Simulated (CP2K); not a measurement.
# GFN2-xTB run of C3H6O (oxetane)

Aim: the vertical ionisation energy of C3H6O (oxetane) at GFN2-xTB, from 2 runs. 

The results are computed with CP2K 2026.2.

2 further runs of the same task are left out: 1 that didn't finish, 1 set aside as unsound or not needed.

**1. The structure to begin with**

The species is C3H6O (10 atoms), meant as a singlet with charge 0. SMILES: `C1COC1`. The shape is that of a PBE0-D4/def2-TZVP optimisation.

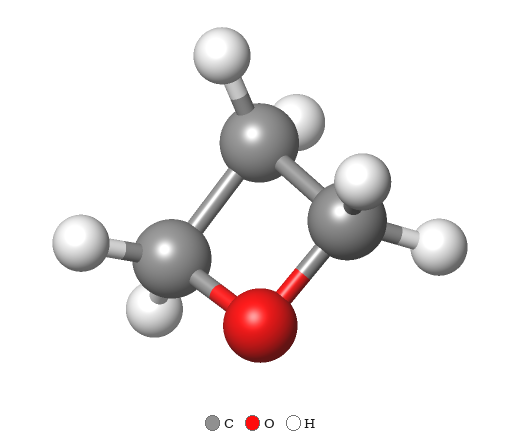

The structure, seen from a chosen angle (carbon grey, oxygen red, hydrogen white).

**2. The energy at GFN2-xTB**

mol.inp

```
&GLOBAL
  PROJECT_NAME mol
  RUN_TYPE ENERGY
  PRINT_LEVEL MEDIUM
&END GLOBAL
&FORCE_EVAL
  METHOD Quickstep
  &DFT
    ! Quickstep
    &QS
      METHOD XTB
      EPS_DEFAULT 1.0E-10
      &XTB
        GFN_TYPE TBLITE
        &TBLITE
          METHOD GFN2
        &END TBLITE
        CHECK_ATOMIC_CHARGES F
      &END XTB
    &END QS
    ! no periodic images
    &POISSON
      PERIODIC NONE
      POISSON_SOLVER ANALYTIC
    &END POISSON
    &SCF
      SCF_GUESS ATOMIC
      EPS_SCF 1.0E-07
      MAX_SCF 150
      ADDED_MOS 8
      &DIAGONALIZATION
        ALGORITHM STANDARD
      &END DIAGONALIZATION
      &MIXING
        METHOD DIRECT_P_MIXING
        ALPHA 0.4
      &END MIXING
    &END SCF
    &PRINT
      &MOMENTS
        PERIODIC F
        REFERENCE COM
        MAX_MOMENT 1
      &END MOMENTS
      &MO ON
        ENERGIES T
        OCCUPATION_NUMBERS T
        NDIGITS 6
        &EACH
          QS_SCF 0
        &END EACH
        ADD_LAST NUMERIC
      &END MO
      &HIRSHFELD OFF
      &END HIRSHFELD
    &END PRINT
  &END DFT
  &SUBSYS
    ! vacuum box
    &CELL
      ABC 14.6 14.6 14
      PERIODIC NONE
    &END CELL
    &COORD
      UNIT bohr
      C     -1.1321916     0.9784057    -0.1420885
      C     -0.7925133    -1.8842270     0.1157835
      O      1.9053731    -1.6477845     0.2075486
      C      1.7575020     1.0502531     0.0034393
      H     -1.9373283     1.6097254    -1.9277474
      H     -2.1200082     1.8963402     1.4124758
      H     -1.5479314    -2.7237190     1.8496639
      H     -1.4093199    -3.0152281    -1.5029748
      H      2.5477855     1.9895604     1.6692140
      H      2.7286511     1.7466739    -1.6853144
    &END COORD
    &TOPOLOGY
      &CENTER_COORDINATES
      &END CENTER_COORDINATES
    &END TOPOLOGY
  &END SUBSYS
&END FORCE_EVAL
```

Launch:

```console
OMP_NUM_THREADS=1 cp2k.psmp mol.inp > mol.out
```

Log, cut to the lines that bear on the results:

```text
CP2K| version string:                                       CP2K version 2026.2
[...]
 GLOBAL| Method name                                                        CP2K
[...]
 GLOBAL| Run type                                                         ENERGY
[...]
                             - Atoms:                                         10
[...]
                             - Spherical basis functions:                     22
[...]
 Number of electrons:                                                         24
[...]
  *** SCF run converged in    12 steps ***
[...]
  Fermi energy:                                                -0.05255319971213
[...]
 TB_DIPOLE| Moment [Debye]         -1.41107297       1.22040106      -0.15195310
 TB_DIPOLE| Derivative [a.u.]       0.00000000       0.00000000       0.00000000
[...]
 ENERGY| Total FORCE_EVAL ( QS ) energy [hartree]            -13.512654673017627
[...]
```

Wall time 0.26 s (1 thread of Arm Neoverse V1, shared host).

**3. The doublet cation**

qs.inp

```
&GLOBAL
   PROJECT_NAME qs
   RUN_TYPE ENERGY
   PRINT_LEVEL MEDIUM
&END GLOBAL
&FORCE_EVAL
   METHOD QS
   &DFT
      CHARGE 1
      MULTIPLICITY 2
      UNRESTRICTED_KOHN_SHAM T
      # Quickstep
      &QS
         METHOD XTB
         EPS_DEFAULT 1.0E-10
         &XTB
            GFN_TYPE TBLITE
            &TBLITE
               METHOD GFN2
            &END TBLITE
            CHECK_ATOMIC_CHARGES F
         &END XTB
      &END QS
      &POISSON
         PERIODIC NONE
         POISSON_SOLVER ANALYTIC
      &END POISSON
      &SCF
         SCF_GUESS ATOMIC
         EPS_SCF 1.0E-07
         MAX_SCF 150
         ADDED_MOS 8
         &DIAGONALIZATION
            ALGORITHM STANDARD
         &END DIAGONALIZATION
         &MIXING
            METHOD DIRECT_P_MIXING
            ALPHA 0.4
         &END MIXING
         &SMEAR ON
            METHOD FERMI_DIRAC
            ELECTRONIC_TEMPERATURE [K] 300
            FIXED_MAGNETIC_MOMENT 1.0
         &END SMEAR
      &END SCF
      # extra output
      &PRINT
         &MOMENTS
            PERIODIC F
            REFERENCE COM
            MAX_MOMENT 1
         &END MOMENTS
         &MO ON
            ENERGIES T
            OCCUPATION_NUMBERS T
            NDIGITS 6
            &EACH
               QS_SCF 0
            &END EACH
            ADD_LAST NUMERIC
         &END MO
         &HIRSHFELD OFF
         &END HIRSHFELD
      &END PRINT
   &END DFT
   # structure
   &SUBSYS
      # vacuum box
      &CELL
         ABC 14.6 14.6 14
         PERIODIC NONE
      &END CELL
      &COORD
         UNIT bohr
         C     -1.1321916     0.9784057    -0.1420885
         C     -0.7925133    -1.8842270     0.1157835
         O      1.9053731    -1.6477845     0.2075486
         C      1.7575020     1.0502531     0.0034393
         H     -1.9373283     1.6097254    -1.9277474
         H     -2.1200082     1.8963402     1.4124758
         H     -1.5479314    -2.7237190     1.8496639
         H     -1.4093199    -3.0152281    -1.5029748
         H      2.5477855     1.9895604     1.6692140
         H      2.7286511     1.7466739    -1.6853144
      &END COORD
      &TOPOLOGY
         &CENTER_COORDINATES
         &END CENTER_COORDINATES
      &END TOPOLOGY
   &END SUBSYS
&END FORCE_EVAL
```

Launch:

```console
OMP_NUM_THREADS=1 cp2k.psmp -i qs.inp > qs.out 2>&1
```

Log, cut to the lines that bear on the results:

```text
CP2K| version string:                                       CP2K version 2026.2
[...]
 GLOBAL| Method name                                                        CP2K
[...]
 GLOBAL| Run type                                                         ENERGY
[...]
                             - Atoms:                                         10
[...]
                             - Spherical basis functions:                     22
[...]
 Number of electrons:                                                         12
[...]
  *** SCF run converged in    16 steps ***
[...]
  Fermi energy:                                                -0.48406537550823
[...]
 TB_DIPOLE| Moment [Debye]         -1.76888570       1.53034416      -0.17572127
 TB_DIPOLE| Derivative [a.u.]       0.00000000       0.00000000       0.00000000
[...]
 ENERGY| Total FORCE_EVAL ( QS ) energy [hartree]            -12.997432489619056
[...]
```

It took 0.3 s on 1 thread of Arm Neoverse V1, shared host.

**4. Results**

At GFN2-xTB:

```
                                                quantity          value
                             singlet C3H6O: total energy   -13.51265 Eh
singlet C3H6O: dipole moment (from atomic charges alone)         1.87 D
                              singlet C3H6O: HOMO energy      -10.77 eV
                              singlet C3H6O: LUMO energy       -0.53 eV
                            singlet C3H6O: HOMO–LUMO gap       10.23 eV
                        singlet C3H6O: dispersion energy  -10.48 kJ/mol
                            doublet cation: total energy   -12.99743 Eh
      doublet cation: HOMO energy (highest over α and β)      -17.53 eV
       doublet cation: LUMO energy (lowest over α and β)      -17.19 eV
                       doublet cation: dispersion energy   -7.89 kJ/mol
      vertical ionisation energy (to the doublet cation)      14.020 eV
```

The vertical ionisation energy comes to 14.02 eV (323 kcal/mol). xTB total energies overstate such differences by several eV unless an empirical shift is taken off; none is applied here. The dipole (singlet C3H6O) comes from point charges on the atoms alone, without atomic dipoles, so it is partial.
